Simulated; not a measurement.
C₄H₇BO₂Se (SMILES OB(O)C1=CC[Se]C1)

Input

```
crystal:
  periodic: [false, false, false]
  atoms:
    - {symbol: C, position_ang: [0.635027, -0.229601, 0.498431]}
    - {symbol: C, position_ang: [0.089457, -1.099012, 1.368518]}
    - {symbol: C, position_ang: [0.742478, -2.422165, 1.638003]}
    - {symbol: C, position_ang: [1.918069, -0.649943, -0.180137]}
    - {symbol: B, position_ang: [-0.016344, 1.161890, 0.187852]}
    - {symbol: O, position_ang: [-1.176225, 1.501678, 0.832087]}
    - {symbol: O, position_ang: [0.616595, 1.968982, -0.719813]}
    - {symbol: Se, position_ang: [2.369675, -2.459570, 0.505688]}
    - {symbol: H, position_ang: [-1.541932, 2.365912, 0.610700]}
    - {symbol: H, position_ang: [0.195596, 2.819192, -0.893927]}
    - {symbol: H, position_ang: [-0.840585, -0.858736, 1.896022]}
    - {symbol: H, position_ang: [1.017841, -2.534468, 2.700117]}
    - {symbol: H, position_ang: [0.081167, -3.265849, 1.378318]}
    - {symbol: H, position_ang: [1.808883, -0.689167, -1.275352]}
    - {symbol: H, position_ang: [2.745026, 0.042987, 0.041106]}
basis:
  gaussian:
    orbitals: def2-SVPD
hamiltonian:
  xc: {name: PBE0}
output:
  forces: true
  orbitals: {seedname: orbitals}
```

Launched as:

```sh
dft run input.yaml --threads 4 --pin off --max-ram 7830MiB --events-out events.jsonl --progress --plain --runs-dir runs
```

Geometry: B3LYP/def2-SVP.

All numbers below come from isolated molecule in a Gaussian basis; Kohn-Sham density functional theory, functional PBE0.

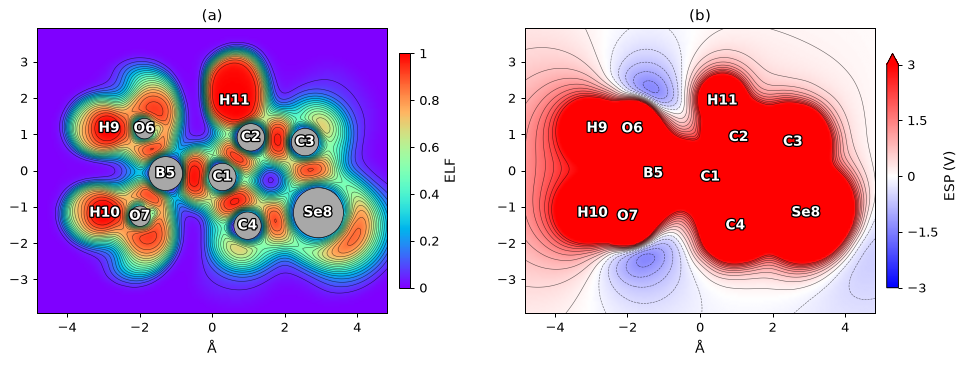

Figure 1. (a) electron localisation function; (b) electrostatic potential on the plane of atoms B5, O7 and H10. Grey discs cover the atomic cores in the ELF map.

### What do the fields say about this system?

- Atoms in the plane: C, B, O, Se and H.
- C–C (1.35 Å): the ELF peaks at about 0.95 between the atoms; a covalent bond.
- B–O (1.37 Å): the ELF peaks at about 0.90 between the atoms, as expected for a polar covalent bond.
- C–B (1.57 Å): the ELF peaks at about 1 between the atoms: localised, covalent bonding.
- C–Se (1.98 Å): the ELF peaks at about 0.90 between the atoms: a shared electron pair.
- O–H (0.96 Å): the ELF climbs to about 1 towards the hydrogen, as it does in any bond to H (an ordinary covalent bond to hydrogen).
- The ELF also peaks beside O7, Se8 and O6, away from the bonds: lone-pair regions.
- In this plane, outside the dense part of the molecule, the potential is most negative (−1.4 V) near O7.

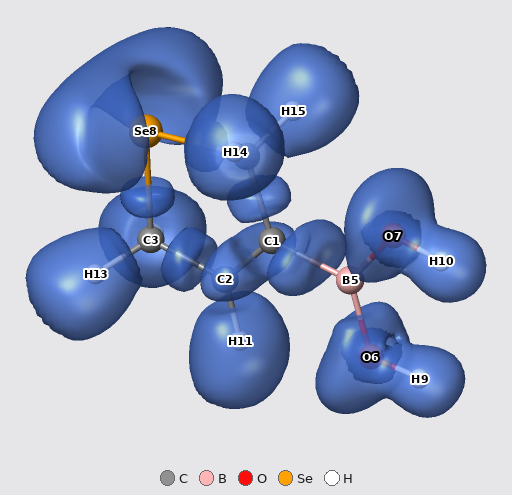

Figure 2. Isosurface of the electron localisation function at 0.75 (blue), seen at a tilt. Only the valence region is drawn (cores and ρ < 0.01 e/Å³ removed).

### Identify the bonds, lone pairs and shells in this picture.

The surface consists of one region between bonded B–C atoms (shared pairs), three regions between bonded C–C atoms (shared pairs), two regions between bonded C–Se atoms (shared pairs), five regions around hydrogen nuclei, one region wrapped around Se (its valence shell) and two joined regions spread over several atoms (H, O), in which their bonds and any lone pairs are merged.

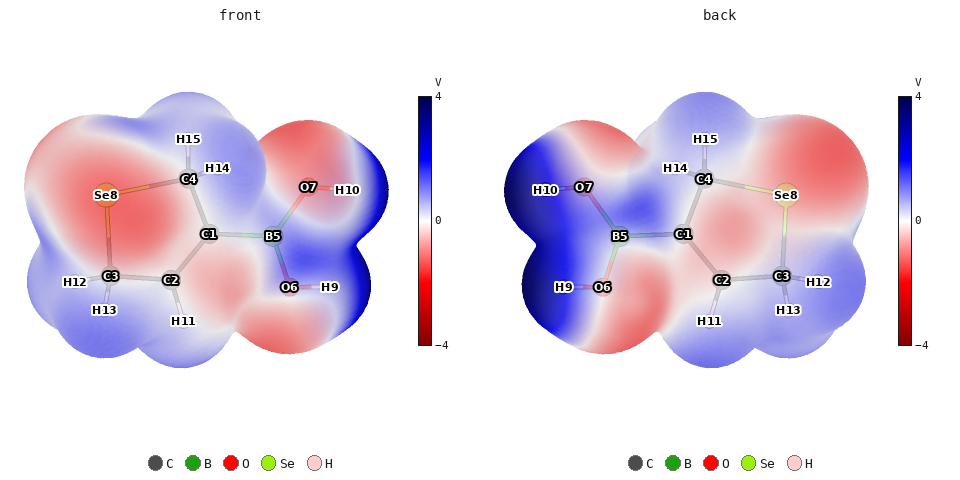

Figure 3. The molecular electrostatic potential painted on the density surface at 0.004 e/bohr³, seen from the front and from behind; red is negative and blue positive.

### Describe the electrostatic potential map.

The most negative region (about −1.4 V, or −32 kcal/mol for a unit charge) lies over Se8, the most positive (about +3.9 V, or +90 kcal/mol for a unit charge) over H9 and H10.

### What dipole moment does the calculation give?

Its dipole moment is 3.99 D.

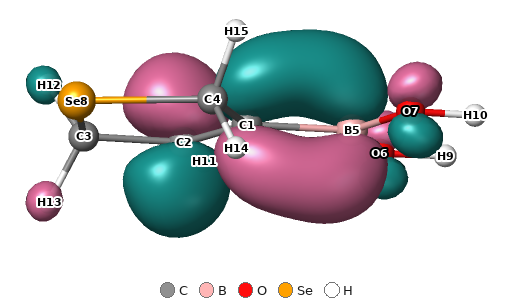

Figure 4. One frontier orbital at ±0.15 Å⁻³ᐟ² (teal and pink are the two phases), seen from one side.

### Which orbital is it: HOMO or LUMO?

The LUMO, at −0.65 eV. By Hirshfeld shares it lies mainly on C2 (about 30 %), C1 (about 20 %) and B5 (about 20 %).

The run behind this (15 atoms in its input) took 11 s of wall time on 4 threads of Arm Neoverse V1. The host was shared with other jobs. The program was a development build.
